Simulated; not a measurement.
GeH₅Cl: several calculations on one system

Part 1: Relaxation

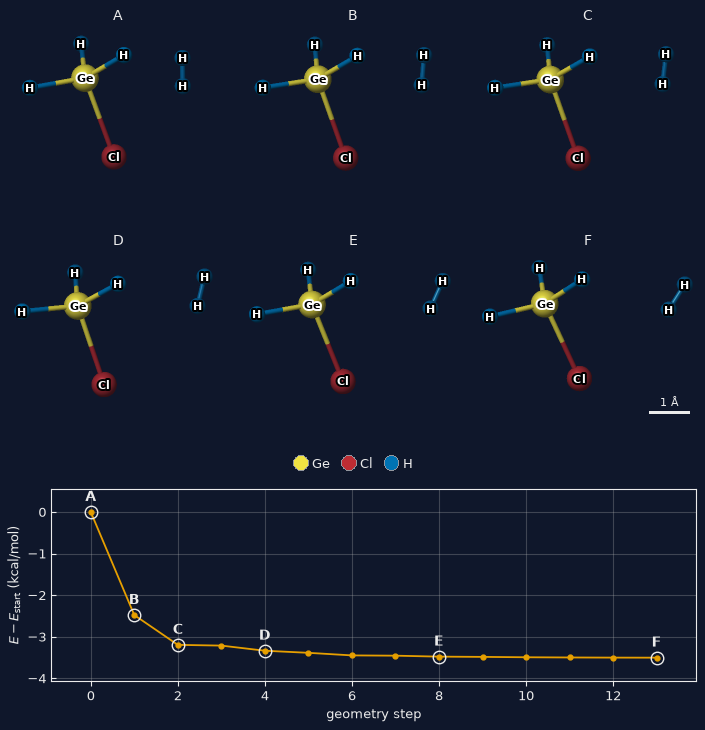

Frames of a relaxation of GeH5Cl, marked on the history of the run. Style: ball-and-stick. Shown from a free direction.

The run was meant to prepare an end point of a later path (reaction) calculation, from a guessed geometry; whether the relaxed structure still is that end point isn't judged here.

Method: RKS revPBE-D4/def2-SVP. Settings: no spin polarisation; force threshold 0.03 eV/Å; at most 50 steps.

Question: Describe the path.

Answer: The energy falls by 3.50 kcal/mol in 13 geometry steps. Largest force component: 1.6 eV/Å at the start, 0.023 eV/Å at the end. The forces were under the threshold at step 8 (counted from 0), but the run went on from there. The atom that moves furthest after the best rigid fit is an H atom (0.91 Å). Largest moves by element: H 0.91 Å, Ge 0.29 Å, Cl 0.16 Å. Among the contacts that change: H–H 0.721 → 0.767 Å, Cl–Ge 2.212 → 2.192 Å. From step 0 to 1: an H atom moves most (0.19 Å), energy −2.48 kcal/mol. From step 1 to 2: an H atom moves most (0.20 Å), energy −0.72 kcal/mol. From step 2 to 4: an H atom moves most (0.24 Å), energy −0.14 kcal/mol. From step 4 to 8: the Cl atom moves most (0.14 Å), energy −0.14 kcal/mol. From step 8 to 13: an H atom moves most (0.21 Å), energy −0.02 kcal/mol.

Limits of the set-up: the start holds two separate molecules, 2.6 Å apart at their closest, whose relative position is a soft coordinate.

Part 2: Relaxation

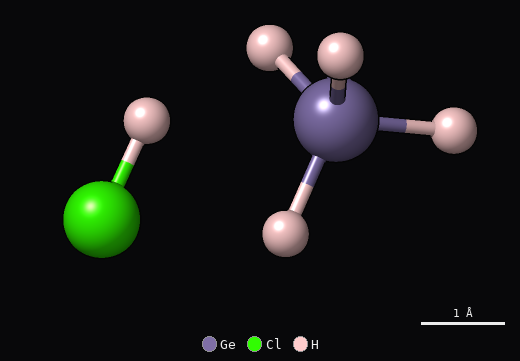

Starting structure of GeH5Cl. A ball-and-stick model, seen at a tilt.

The run was meant to prepare an end point of a later path (reaction) calculation, from a guessed geometry; whether the relaxed structure still is that end point isn't judged here.

The calculation used RKS revPBE-D4/def2-SVP.

Input
```yaml
crystal:
  periodic: [false, false, false]
  atoms:
    - { symbol: Ge, position_ang: [-0.431396, 0.0, -0.416046] }
    - { symbol: Cl, position_ang: [0.098565, 0.0, 2.979663] }
    - { symbol: H, position_ang: [0.935479, 0.0, 0.288232] }
    - { symbol: H, position_ang: [-0.573652, 1.265574, -1.304443] }
    - { symbol: H, position_ang: [-0.573652, -1.265574, -1.304443] }
    - { symbol: H, position_ang: [-1.629591, 0.0, 0.569975] }
    - { symbol: H, position_ang: [-1.076853, 0.0, 2.345061] }
basis:
  gaussian: { orbitals: def2-SVP }
hamiltonian:
  xc: revpbe
  dispersion: d4
relax:
  f_tol: 0.03
  max_steps: 50
```

Launched with:
```bash
dft run input.yaml --threads 1 --pin off --max-ram 2048MiB --backend cpu --events-out ev --progress --plain --runs-dir out
```

Q: What does the optimiser find from here?

A: Over 4 accepted moves (5 points after the start) the energy falls by 0.136 eV. The largest force component goes from 0.9 to 0.011 eV/Å. The line search rejected the trial step at point 3 of the run, counted from 0. The largest move after the best rigid fit is that of Cl2, 0.45 Å. Largest moves by element: Cl 0.45 Å, H 0.25 Å, Ge 0.16 Å. Some distances before and after: Ge1–Cl2 3.437 → 4.026 Å, Cl2–H7 1.336 → 1.298 Å, Ge1–H3 1.538 → 1.546 Å. Bond angles that change, for instance: H3–Ge1–H6 113.3° → 109.4°. The run took 14 s on 1 thread of Intel(R) Xeon(R) Platinum 8259CL CPU @ 2.50GHz (Skylake/Cascade Lake) (shared host), peak memory 0.14 GiB.

History of the run:

```
step  E − E(0), eV  largest force component, eV/Å      note
   0        0.0000                         0.8967          
   1       -0.0910                         0.7046          
   2       -0.1247                         0.5247          
   3       -0.0746                         1.6526  rejected
   4       -0.1339                         0.1656          
   5       -0.1365                         0.0110
```

Final geometry:

```xyz
7

Ge   -0.4506    0.0000   -0.5716
Cl    0.0181    0.0000    3.4267
H     0.9077    0.0000    0.1664
H    -0.5834    1.2691   -1.4511
H    -0.5834   -1.2691   -1.4511
H    -1.6048    0.0000    0.4714
H    -0.9545    0.0000    2.5673
```

After the run, drawn alike:

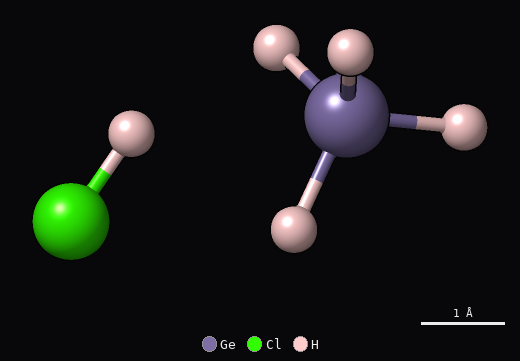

Part 3: Path

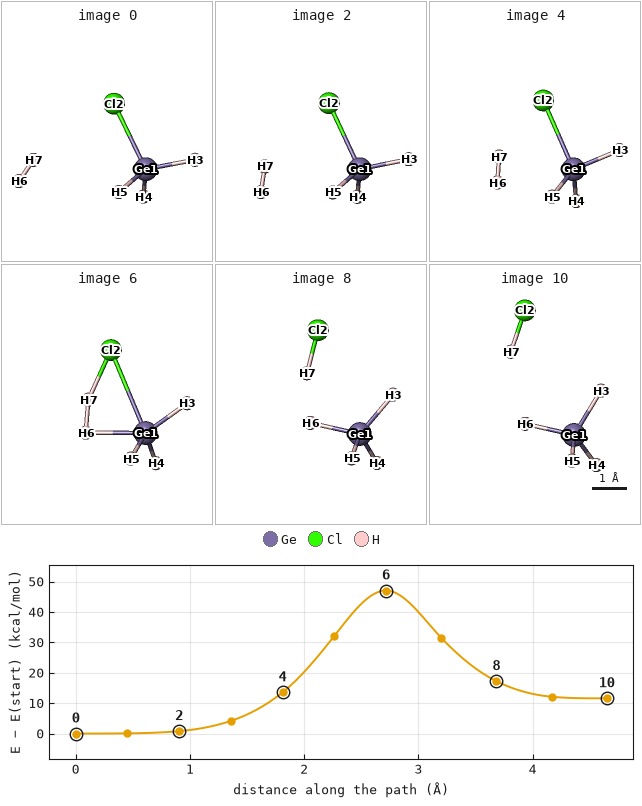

NEB run on GeH5Cl, made up at the start of GeH$_{3}$Cl and H$_{2}$. Images are numbered from 0 (start) to 10 (end). A ball-and-stick model, seen at a tilt.

Theory: RKS revPBE-D4/def2-SVP. Settings: 9 movable images; climbing image; force threshold 0.05 eV/Å; iteration limit 60; starting path through a guess of the saddle point.

Q: What happens along the path, and what is the barrier?

A: Breaking: Ge1–Cl2 (2.19 → 2.70 at the top → 4.03 Å), H6–H7 (0.77 → 0.98 at the top → 2.19 Å). Forming: Cl2–H7 (2.98 → 1.62 at the top → 1.30 Å), Ge1–H6 (3.94 → 1.85 at the top → 1.56 Å). The highest point, image 6, lies 47.1 kcal/mol above the start and 35.5 kcal/mol above the end; the end is at +11.6 kcal/mol relative to the start. The band converged in 10 iterations. The largest component of the band force went from 4.4 to 0.037 eV/Å. The climbing image converged on the top of the path. Its vibrational analysis gives 2 imaginary modes over 30i cm⁻¹, so it isn't confirmed as a transition state.

Limits of the set-up: the start holds two separate molecules, 3.0 Å apart at their closest, whose relative position is a soft coordinate.
